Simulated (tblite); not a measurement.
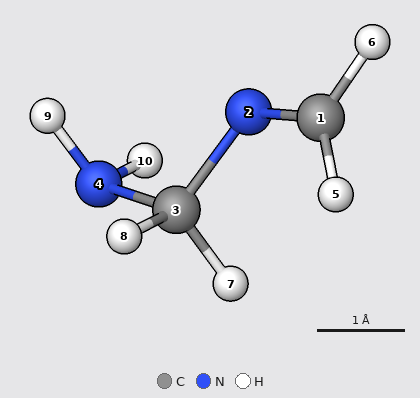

**Figure 1.** The structure (ball-and-stick view, seen at a tilt; atoms are numbered from 1 in the order of the input).

## Energy and gradient calculation of C2H6N2

System: C2H6N2, multiplicity 3.
Method: GFN2-xTB, U-SCC (tblite 0.8.0).

The geometry is that of the parent species in another charge or spin state. The geometry comes from this level: GFN2-xTB.

**The input (calc.py)**
```python
import json
import numpy as np
from tblite.interface import Calculator

symbols = ["C", "N", "C", "N", "H", "H", "H", "H", "H", "H"]
numbers = np.array([6, 7, 6, 7, 1, 1, 1, 1, 1, 1])
positions = np.array([  # bohr
    [-2.150244, 1.712659, -1.925990],
    [-0.894502, 1.180304, 0.001776],
    [0.762807, -0.994393, 0.065573],
    [2.052091, -1.240889, 2.449784],
    [-2.124865, 0.632718, -3.692525],
    [-3.358705, 3.358081, -1.870527],
    [-0.326753, -2.729275, -0.262955],
    [2.193197, -0.847618, -1.430976],
    [3.075227, 0.342664, 2.799856],
    [0.771745, -1.414252, 3.866021],
])

xtb = Calculator("GFN2-xTB", numbers, positions, charge=0, uhf=2)
xtb.set("accuracy", 0.1)
xtb.add("spin-polarization", 1.0)
sp = xtb.singlepoint()

print(f"E(total): {sp.get('energy') * 627.5095:.8f} kcal/mol")
eps = np.atleast_2d(sp.get("orbital-energies")) * 27.211386
occ = np.atleast_2d(sp.get("orbital-occupations"))
filled = occ.sum(axis=0) if eps.shape[0] == 1 else occ[0]
homo = np.nonzero(filled > 0.5)[0].max()
print("  MO   occupation   energy/eV")
for i in range(max(0, homo - 4), min(eps.shape[1], homo + 5)):
    print(f"{i + 1:4d} {filled[i]:10.4f} {eps[0, i]:12.4f}")
mu = sp.get("dipole") * 2.541746
print(f"dipole: {np.linalg.norm(mu):.4f} D, components " + " ".join(f"{c:.4f}" for c in mu))
q = sp.get("charges")
g = sp.get("gradient")
print("atom     charge      dE/dx        dE/dy        dE/dz   (Eh/bohr)")
for i, s in enumerate(symbols):
    print(f"{s:<2}{i + 1:<3} {q[i]:9.4f} {g[i, 0]:12.7f} {g[i, 1]:12.7f} {g[i, 2]:12.7f}")
print(f"gradient norm {np.linalg.norm(g):.6f} Eh/bohr")
out = {k: np.asarray(sp.get(k)).tolist() for k in ("energy", "gradient", "charges", "dipole", "orbital-energies", "orbital-occupations")}
out.update(symbols=symbols, positions=(positions * 0.529177210903).tolist())
json.dump(out, open("results.json", "w"))
```

Launch command:
```bash
python calc.py
```

**Log**
```
------------------------------------------------------------
  cycle        total energy    energy error   density error
------------------------------------------------------------
      1     -12.93489969211  -1.3109653E+01   1.4798870E-01
      2     -12.98999238107  -5.5092689E-02   8.3235051E-02
      3     -12.99078836468  -7.9598361E-04   3.3150563E-02
      4     -12.99333232402  -2.5439593E-03   1.8184932E-02
      5     -12.99459714669  -1.2648227E-03   5.5325709E-03
      6     -12.99466804641  -7.0899721E-05   2.2245351E-03
      7     -12.99467407554  -6.0291335E-06   1.1017184E-03
      8     -12.99467806433  -3.9887867E-06   4.5325378E-04
      9     -12.99467840887  -3.4454067E-07   1.4251843E-04
     10     -12.99467848194  -7.3073783E-08   7.1918879E-05
     11     -12.99467850677  -2.4828198E-08   3.0533544E-05
     12     -12.99467851289  -6.1239191E-09   7.6252666E-06
     13     -12.99467851313  -2.3331914E-10   1.6047945E-06
------------------------------------------------------------

 total:                                   0.008 sec
E(total): -8154.28421643 kcal/mol
  MO   occupation   energy/eV
   9     1.0000     -12.9039
  10     1.0000     -11.6259
  11     1.0000     -11.1276
  12     1.0000     -10.6439
  13     1.0000      -6.0250
  14     0.0000       1.4962
  15     0.0000       1.8033
  16     0.0000       3.8919
  17     0.0000       3.9751
dipole: 0.0663 D, components 0.0033 -0.0390 -0.0535
atom     charge      dE/dx        dE/dy        dE/dz   (Eh/bohr)
C 1     -0.1296    0.0785138   -0.0441473    0.1019730
N 2     -0.1710   -0.0742759    0.0525087   -0.0777740
C 3      0.0906   -0.0030383   -0.0095779   -0.0235709
N 4     -0.3221   -0.0000149    0.0009222    0.0019090
H 5      0.0742   -0.0001476   -0.0043364   -0.0073801
H 6      0.0509    0.0000206    0.0024453    0.0039905
H 7      0.0455    0.0036878    0.0017961   -0.0013108
H 8      0.0466   -0.0023944   -0.0033030    0.0014512
H 9      0.1575   -0.0017104    0.0015348    0.0006222
H 10     0.1574   -0.0006407    0.0021575    0.0000899
gradient norm 0.183410 Eh/bohr
```

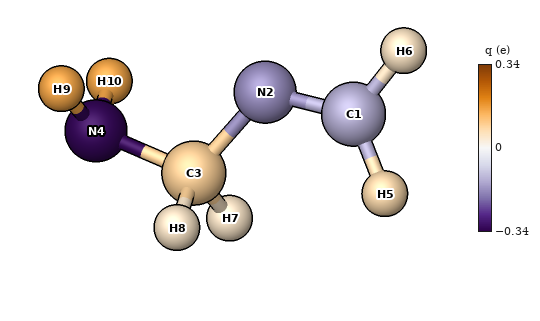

**Figure 2.** Mulliken charges, as the colour of each atom (ball-and-stick view, seen at a tilt; atoms are numbered from 1 in the order of the input). By element: C −0.13 to +0.09, N −0.32 to −0.17 and H +0.05 to +0.16 e.

**Key numbers**

| quantity | value |
| --- | --- |
| outcome | converged |
| total energy | −12.994679 hartree |
| basis functions | 22 |
| largest force | 6.996 eV/Å |
| dipole moment | 0.07 D |
| hardware | 1 thread of Intel Xeon @ 2.70GHz, 189 GiB of memory available, shared host |
| peak memory | 0.067 GiB |

The tblite run behind this (10 atoms in its input) took 0.18 s (wall time) on one thread of Intel Xeon at 2.7 GHz. The machine was shared with other jobs, which can slow a run.
